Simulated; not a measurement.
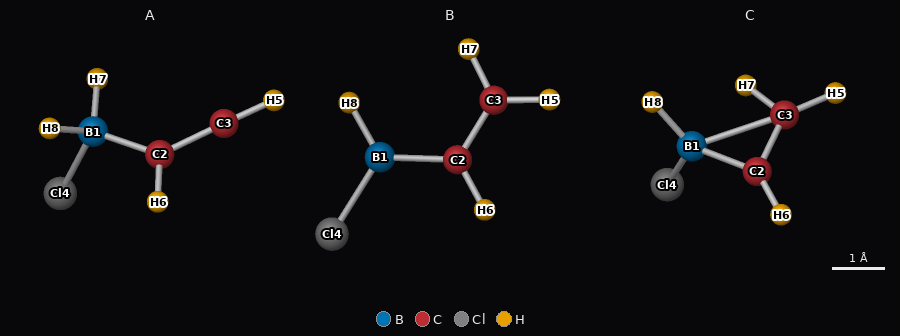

3 geometries from one relaxation of C₂H₄BCl, in shuffled order. A ball-and-stick model, seen at a tilt.



Computed with RKS PBE-D4/def2-SVP. Set-up: force threshold 0.03 eV/Å; at most 250 steps.

> Put them in the order of the run, from the start to the converged end.

A, C, B. They are steps 0, 13, 24, at +98.4 kcal/mol, +31.3 kcal/mol relative to the last. The largest move after the best rigid fit is that of H7, 1.73 Å. By element the largest moves are H 1.73 Å, Cl 1.35 Å, C 0.73 Å, B 0.56 Å. Some distances before and after: C3–H7 2.781 → 1.104 Å, B1–H7 1.150 → 2.729 Å, B1–Cl4 1.860 → 1.763 Å, B1–H8 1.150 → 1.216 Å. New bonds form, among them: C3–H7 (2.78 → 1.10 Å). Bonds break, among them: B1–H7 (1.15 → 2.73 Å). Among the angles between lasting bonds that change: C2–C3–H5 178.4° → 122.8°, Cl4–B1–H8 104.9° → 117.0°, C2–B1–H8 111.9° → 121.9°. Over 24 geometry steps the energy falls by 98.4 kcal/mol. The largest force component goes from 6.1 to 0.011 eV/Å.

Run time: the run behind this (8 atoms in its input) took 32 s on 2 threads of Arm Neoverse V2. Command: `dft run in.yaml --threads 2 --pin off --events-out ev --progress --plain --max-ram 4352MiB`. The host was shared, and the program was a development build.
